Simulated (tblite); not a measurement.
**Geometry relaxation, with input and output: C₃H₈BrN₂Si (part 1 of 2)**

- system: C₃H₈BrN₂Si, multiplicity 2
- method: GFN2-xTB geometry optimisation, gas phase (tblite 0.8.0)

It belongs to a series of runs on one base structure; here: H removed from Si.

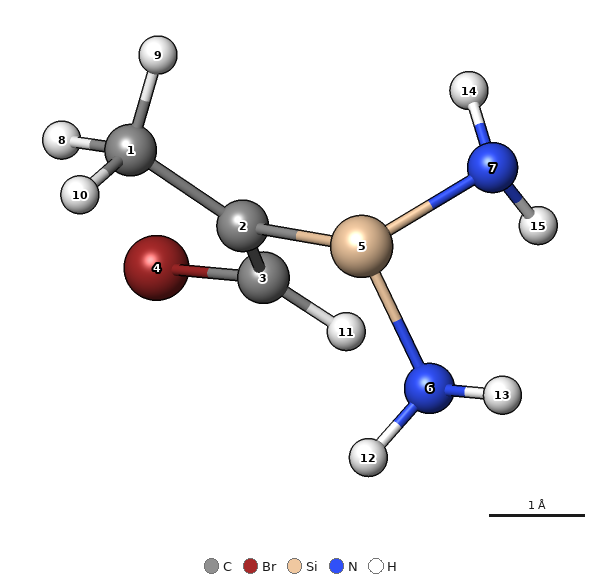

The starting structure (ball-and-stick view, seen at a tilt; atoms are numbered from 1 in the order of the input).

## Key numbers

```json
{"quantity": "outcome", "value": "converged"}
{"quantity": "total energy", "value": "−601.3531 eV"}
{"quantity": "hardware", "value": "1 CPU thread, shared host"}
{"quantity": "wall time", "value": "1.2 s"}
{"quantity": "peak memory", "value": "0.18 GiB"}
```

## Input
```
{"job": {"kind": "relax", "xc": "GFN2-xTB", "basis": "xTB"}, "charge": 0, "multiplicity": 2}
C     -1.703100     0.616900    -1.086000
C     -0.716100     0.200500    -0.049400
C     -1.004900    -0.163200     1.225700
Br    -2.700000    -0.216300     1.989700
Si     1.054500     0.191100    -0.630400
N      2.049500     0.613300     0.658100
N      1.584800    -1.408600    -0.657200
H     -2.736300     0.622000    -0.716400
H     -1.676400    -0.058200    -1.947400
H     -1.507400     1.637200    -1.428200
H     -0.251700    -0.456500     1.934300
H      1.951000     1.600600     0.873300
H      3.017400     0.484800     0.384800
H      0.809500    -2.025900    -0.883900
H      1.824700    -1.629700     0.311100
```

The first line tells a small driver script what to run in tblite; the rest is the geometry in Å.

Launched with:
```bash
OMP_NUM_THREADS=1 python <driver script> task.json out
```

## What the program printed
```
step      E/eV     max force
  0    -600.60782    2.706
  1    -600.78621    1.659
  2    -600.86266    0.929
  3    -600.96117    0.805
  4    -601.02871    0.895
  5    -601.08466    0.466
  6    -601.12065    0.411
  7    -601.14552    0.354
  8    -601.16121    0.289
  9    -601.17224    0.249
 10    -601.18106    0.226
 11    -601.19026    0.301
 12    -601.19997    0.323
 13    -601.20948    0.217
 14    -601.21668    0.180
 15    -601.22105    0.151
 16    -601.22422    0.129
 17    -601.22687    0.125
 18    -601.22859    0.096
 19    -601.22996    0.108
 20    -601.23151    0.097
 21    -601.23329    0.100
 22    -601.23498    0.090
 23    -601.23627    0.079
 24    -601.23751    0.083
 25    -601.23921    0.122
 26    -601.24133    0.142
 27    -601.24335    0.118
 28    -601.24497    0.094
 29    -601.24629    0.086
 30    -601.24757    0.107
 31    -601.24878    0.091
 32    -601.24963    0.078
 33    -601.25025    0.074
 34    -601.25087    0.063
 35    -601.25171    0.077
 36    -601.25265    0.075
 37    -601.25349    0.076
 38    -601.25420    0.082
 39    -601.25490    0.070
 40    -601.25570    0.098
 41    -601.25674    0.078
 42    -601.25763    0.098
 43    -601.25815    0.048
 44    -601.25841    0.036
 45    -601.25861    0.034
 46    -601.25887    0.038
 47    -601.25919    0.041
 48    -601.25950    0.036
 49    -601.25977    0.031
 50    -601.26003    0.041
 51    -601.26031    0.049
 52    -601.26059    0.044
 53    -601.26079    0.027
 54    -601.26092    0.026
 55    -601.26104    0.028
 56    -601.26119    0.036
 57    -601.26137    0.041
 58    -601.26157    0.035
 59    -601.26175    0.027
 60    -601.26192    0.041
 61    -601.26208    0.044
 62    -601.26226    0.036
 63    -601.26247    0.038
 64    -601.26269    0.042
 65    -601.26295    0.049
 66    -601.26326    0.061
 67    -601.26364    0.059
 68    -601.26404    0.071
 69    -601.26441    0.050
 70    -601.26465    0.039
 71    -601.26479    0.022
 72    -601.26487    0.029
 73    -601.26496    0.031
 74    -601.26512    0.034
 75    -601.26529    0.047
 76    -601.26546    0.036
 77    -601.26567    0.037
 78    -601.26600    0.048
 79    -601.26648    0.055
 80    -601.26704    0.058
 81    -601.26756    0.046
 82    -601.26806    0.055
 83    -601.26864    0.067
 84    -601.26911    0.086
 85    -601.26987    0.110
 86    -601.27044    0.080
 87    -601.27150    0.060
 88    -601.27192    0.059
 89    -601.27264    0.067
 90    -601.27325    0.054
 91    -601.27380    0.071
 92    -601.27460    0.064
 93    -601.27562    0.121
 94    -601.27708    0.162
 95    -601.27857    0.115
 96    -601.28047    0.110
 97    -601.28212    0.110
 98    -601.28358    0.154
 99    -601.28540    0.152
100    -601.28842    0.185
101    -601.29259    0.221
102    -601.29582    0.231
103    -601.29975    0.168
104    -601.30307    0.401
105    -601.30862    0.411
106    -601.31380    0.429
107    -601.31992    0.272
108    -601.31425    0.792
109    -601.32752    0.480
110    -601.33018    0.461
111    -601.33723    0.117
112    -601.33905    0.160
113    -601.34093    0.123
114    -601.34211    0.075
115    -601.34284    0.076
116    -601.34356    0.051
117    -601.34389    0.050
118    -601.34419    0.048
119    -601.34452    0.052
120    -601.34483    0.051
121    -601.34512    0.058
122    -601.34543    0.051
123    -601.34575    0.041
124    -601.34597    0.041
125    -601.34618    0.044
126    -601.34640    0.042
127    -601.34662    0.035
128    -601.34683    0.038
129    -601.34703    0.033
130    -601.34724    0.032
131    -601.34751    0.044
132    -601.34787    0.055
133    -601.34837    0.049
134    -601.34901    0.052
135    -601.34975    0.062
136    -601.35044    0.050
137    -601.35107    0.073
138    -601.35142    0.098
139    -601.35178    0.046
140    -601.35194    0.043
141    -601.35203    0.039
142    -601.35207    0.016
143    -601.35210    0.016
144    -601.35213    0.016
145    -601.35218    0.023
146    -601.35225    0.032
147    -601.35234    0.033
148    -601.35243    0.027
149    -601.35254    0.025
150    -601.35266    0.029
151    -601.35280    0.025
152    -601.35292    0.022
153    -601.35299    0.021
154    -601.35303    0.015
155    -601.35306    0.010
156    -601.35308    0.007
```

## Trajectory as extended XYZ (Å, eV, eV/Å), 15 of the 157 frames kept, from step=0 to step=156
```
15
Properties=species:S:1:pos:R:3:forces:R:3 step=0 energy=-600.60782
C    -1.7031    0.6169   -1.0860   -0.8390   0.0850   0.1720
C    -0.7161    0.2005   -0.0494   -1.1540  -0.0500   1.5520
C    -1.0049   -0.1632    1.2257    0.9190   0.5630  -2.0260
Br   -2.7000   -0.2163    1.9897   -0.8450  -0.0020   0.2280
Si    1.0545    0.1911   -0.6304   -0.9730   0.6350  -1.4340
N     2.0495    0.6133    0.6581    1.4460   2.0230   1.0680
N     1.5848   -1.4086   -0.6572   -0.3120  -2.2510   0.0210
H    -2.7363    0.6220   -0.7164    0.1610  -0.1320   0.0950
H    -1.6764   -0.0582   -1.9474    0.1660   0.1570   0.1200
H    -1.5074    1.6372   -1.4282    0.1850  -0.2070  -0.0330
H    -0.2517   -0.4565    1.9343    0.2090   0.0340  -0.0590
H     1.9510    1.6006    0.8733    0.1930  -0.0830   0.4990
H     3.0174    0.4848    0.3848    0.0640  -0.1070   0.4140
H     0.8095   -2.0259   -0.8839    0.4760  -0.3130  -0.3240
H     1.8247   -1.6297    0.3111    0.3040  -0.3510  -0.2940
15
Properties=species:S:1:pos:R:3:forces:R:3 step=11 energy=-601.19026
C    -1.7672    0.6447   -1.0732   -0.1020   0.0240  -0.0120
C    -0.7666    0.2653   -0.0470    0.1780   0.0360   0.0740
C    -1.0165   -0.1136    1.1892    0.0000   0.0440  -0.1030
Br   -2.7594   -0.2207    1.9796   -0.1620   0.0060   0.0530
Si    1.0509    0.1478   -0.6160    0.2330  -0.1180   0.0720
N     2.1186    0.8011    0.5852   -0.0020   0.0000   0.1480
N     1.5168   -1.5203   -0.6332    0.0160  -0.0790   0.0290
H    -2.7773    0.6160   -0.6887   -0.2600  -0.0090   0.1510
H    -1.7016   -0.0442   -1.9125    0.0260   0.0060  -0.0980
H    -1.5652    1.6475   -1.4400    0.0390   0.0550  -0.0680
H    -0.2534   -0.4102    1.8852    0.0330   0.0280   0.0770
H     2.0271    1.7275    0.9713   -0.1010  -0.0340  -0.1720
H     3.0914    0.5441    0.5381   -0.0350  -0.0060  -0.0350
H     0.8779   -2.2152   -0.9883    0.0420   0.0940  -0.1090
H     1.9202   -1.8617    0.2283    0.0950  -0.0460  -0.0060
15
Properties=species:S:1:pos:R:3:forces:R:3 step=22 energy=-601.23498
C    -1.7814    0.6585   -1.0619    0.0170  -0.0190   0.0250
C    -0.7601    0.2805   -0.0465    0.0510  -0.0300   0.0440
C    -1.0272   -0.0814    1.1914   -0.0090   0.0000   0.0090
Br   -2.7938   -0.1970    1.9575    0.0090   0.0310   0.0260
Si    1.0711    0.0967   -0.5781    0.0860  -0.0260  -0.0080
N     2.1003    0.7775    0.6497    0.0040   0.0470  -0.0690
N     1.5545   -1.5598   -0.6262   -0.0050  -0.0490   0.0090
H    -2.7837    0.6186   -0.6396   -0.0250   0.0430  -0.0420
H    -1.7269   -0.0248   -1.9087   -0.0130   0.0080  -0.0180
H    -1.5862    1.6630   -1.4361   -0.0190  -0.0090   0.0160
H    -0.2718   -0.3592    1.9059   -0.0400   0.0050   0.0440
H     1.9865    1.7532    0.8754   -0.0460  -0.0070   0.0110
H     3.0861    0.5764    0.5690   -0.0590  -0.0410   0.0210
H     0.9456   -2.2290   -1.0699    0.0710   0.0100  -0.0120
H     1.9824   -1.9655    0.1962   -0.0220   0.0350  -0.0550
15
Properties=species:S:1:pos:R:3:forces:R:3 step=33 energy=-601.25025
C    -1.7742    0.6551   -1.0419    0.0190  -0.0160   0.0060
C    -0.7587    0.2461   -0.0290   -0.0040   0.0080  -0.0040
C    -1.0357   -0.0624    1.2217   -0.0180   0.0030  -0.0060
Br   -2.8135   -0.1068    1.9707   -0.0160   0.0420   0.0500
Si    1.0616    0.0490   -0.6016   -0.0050   0.0050   0.0220
N     2.0477    0.7826    0.6215    0.0070   0.0070   0.0320
N     1.6099   -1.5850   -0.6620    0.0040   0.0120  -0.0040
H    -2.7813    0.6389   -0.6268    0.0240   0.0150  -0.0430
H    -1.7335   -0.0086   -1.9055   -0.0130   0.0000   0.0190
H    -1.5497    1.6625   -1.3946   -0.0340  -0.0280   0.0140
H    -0.3054   -0.3246    1.9681    0.0190  -0.0280  -0.0660
H     1.9177    1.7602    0.8233   -0.0230   0.0120   0.0060
H     3.0305    0.5642    0.6292    0.0210  -0.0270  -0.0160
H     1.0680   -2.2681   -1.1642    0.0230  -0.0060  -0.0200
H     2.0124   -1.9951    0.1692   -0.0040   0.0030   0.0110
15
Properties=species:S:1:pos:R:3:forces:R:3 step=45 energy=-601.25861
C    -1.7830    0.6501   -1.0418   -0.0020  -0.0080   0.0010
C    -0.7788    0.2188   -0.0278    0.0110  -0.0010   0.0000
C    -1.0487   -0.0586    1.2313   -0.0030  -0.0010   0.0110
Br   -2.7981    0.0307    2.0428    0.0000   0.0170  -0.0270
Si    1.0447    0.0247   -0.5943    0.0060   0.0210  -0.0160
N     2.0144    0.7717    0.6355    0.0000   0.0000  -0.0020
N     1.6538   -1.5851   -0.6755    0.0180   0.0190   0.0160
H    -2.7950    0.6482   -0.6417   -0.0020  -0.0170   0.0290
H    -1.7407   -0.0128   -1.9049   -0.0240  -0.0020  -0.0190
H    -1.5477    1.6556   -1.3893    0.0030   0.0010  -0.0010
H    -0.3128   -0.3629    1.9550    0.0170   0.0080  -0.0110
H     1.8812    1.7531    0.8176   -0.0150  -0.0060   0.0240
H     2.9981    0.5551    0.6496    0.0080  -0.0120  -0.0060
H     1.1922   -2.2723   -1.2459   -0.0130  -0.0050  -0.0210
H     2.0160   -2.0085    0.1674   -0.0030  -0.0140   0.0210
15
Properties=species:S:1:pos:R:3:forces:R:3 step=56 energy=-601.26119
C    -1.7916    0.6401   -1.0423   -0.0060   0.0030  -0.0050
C    -0.7759    0.2048   -0.0425   -0.0100   0.0110   0.0250
C    -1.0404   -0.0511    1.2224   -0.0190   0.0010   0.0300
Br   -2.7839    0.0920    2.0399    0.0160  -0.0080   0.0010
Si    1.0488    0.0221   -0.6005    0.0270   0.0170  -0.0100
N     2.0081    0.7617    0.6413    0.0100  -0.0080   0.0050
N     1.6745   -1.5815   -0.6763    0.0020  -0.0140  -0.0120
H    -2.7948    0.6370   -0.6205   -0.0100  -0.0060  -0.0070
H    -1.7694   -0.0173   -1.9102    0.0000  -0.0030  -0.0130
H    -1.5607    1.6480   -1.3851   -0.0010   0.0060  -0.0210
H    -0.3055   -0.3595    1.9451    0.0140   0.0130   0.0040
H     1.8614    1.7350    0.8531   -0.0100  -0.0050   0.0100
H     2.9938    0.5532    0.6518   -0.0060   0.0050   0.0010
H     1.2357   -2.2593   -1.2761    0.0060  -0.0140  -0.0050
H     1.9953   -2.0172    0.1779   -0.0140   0.0010  -0.0040
15
Properties=species:S:1:pos:R:3:forces:R:3 step=67 energy=-601.26364
C    -1.7969    0.6309   -1.0491    0.0040  -0.0120  -0.0060
C    -0.7692    0.2216   -0.0493   -0.0130   0.0010   0.0300
C    -1.0196   -0.0200    1.2219   -0.0360  -0.0110   0.0100
Br   -2.7588    0.0997    2.0510    0.0090   0.0090   0.0020
Si    1.0551    0.0266   -0.6043    0.0280   0.0070  -0.0520
N     2.0098    0.7391    0.6561   -0.0080  -0.0010   0.0140
N     1.6752   -1.5804   -0.6881   -0.0280  -0.0220  -0.0050
H    -2.7979    0.6165   -0.6213    0.0070   0.0090  -0.0070
H    -1.7722   -0.0352   -1.9105    0.0120  -0.0210   0.0010
H    -1.5839    1.6369   -1.4106    0.0010  -0.0030   0.0180
H    -0.2743   -0.3098    1.9424    0.0020   0.0180  -0.0110
H     1.8276    1.6934    0.9206    0.0140  -0.0030   0.0020
H     3.0017    0.5639    0.6480   -0.0090   0.0110   0.0020
H     1.2584   -2.2532   -1.3111    0.0170   0.0440   0.0210
H     1.9406   -2.0220    0.1825    0.0020  -0.0260  -0.0200
```

Hardware: one thread of Arm Neoverse V1. The machine was shared with other jobs.
